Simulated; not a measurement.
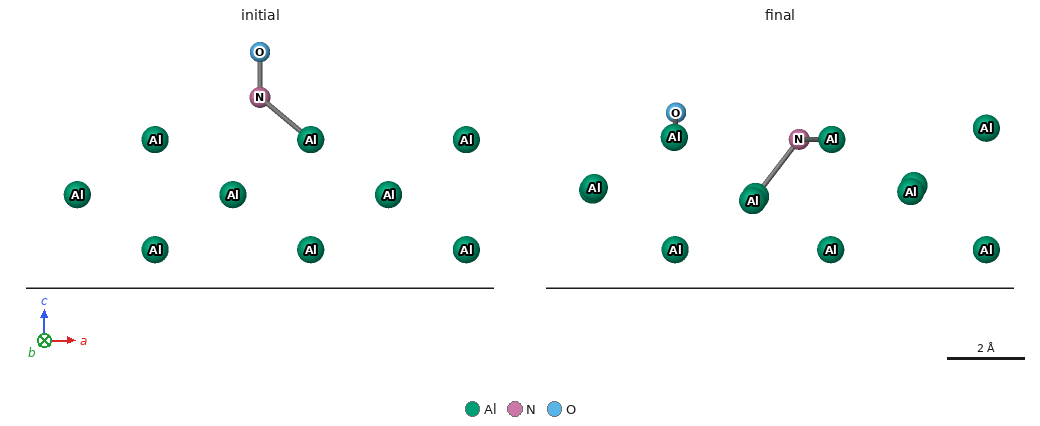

The structure of a slab of composition Al₁₈NO before (left) and after (right) a constrained relaxation, at one scale.

Style: ball-and-stick. Shown: the cell of the calculation, outlined in the plane, without the vacuum (origin shifted), along the b axis.

It is NO on Al(110), set down by a guess. The run prepares the start of a later molecular dynamics calculation, from a guessed geometry. 6 atoms are held fixed.

Level of theory: DFT PBE, scalar-relativistic, plane waves, PAW. (plane-wave cutoff 420 eV; k-point mesh 1 × 2 × 1; occupations fermi dirac; smearing width 0.15 eV; no spin polarisation; atoms relaxed in a fixed cell; force threshold 0.08 eV/Å; at most 25 steps)

Question: Summarise the run.

Answer: The relaxation stopped without meeting its thresholds, so the last structure isn't shown to be converged. It used up its limit of 25 steps. Over 24 geometry steps the energy falls by 5.754 eV per cell of the calculation. Largest force component: 2.6 eV/Å at the start, 0.39 eV/Å at the end. The atom that moves furthest is the O atom (3.16 Å at 60° to the normal (−c side)). By element the largest moves are O 3.16 Å, N 1.29 Å, Al 0.30 Å. The lattice vectors keep their values. Among the contacts that change: Al–O 4.028 → 1.749 Å, N–O 1.180 → 3.280 Å, Al–O 3.687 → 1.749 Å, Al–N 2.668 → 1.869 Å. New near contacts form: Al–N (2.67 → 1.87 Å), Al–O (3.69 → 1.75 Å), Al–O (4.03 → 1.75 Å). Near contacts open: N–O (1.18 → 3.28 Å). The run took 2.6 min on 1 thread of AMD EPYC 7R13 Processor (Zen 3), on a shared host, peak memory 1 GiB.

Limits of the set-up: the periodic images lie only 5.7 Å apart, so the values are limited by the cell's size.
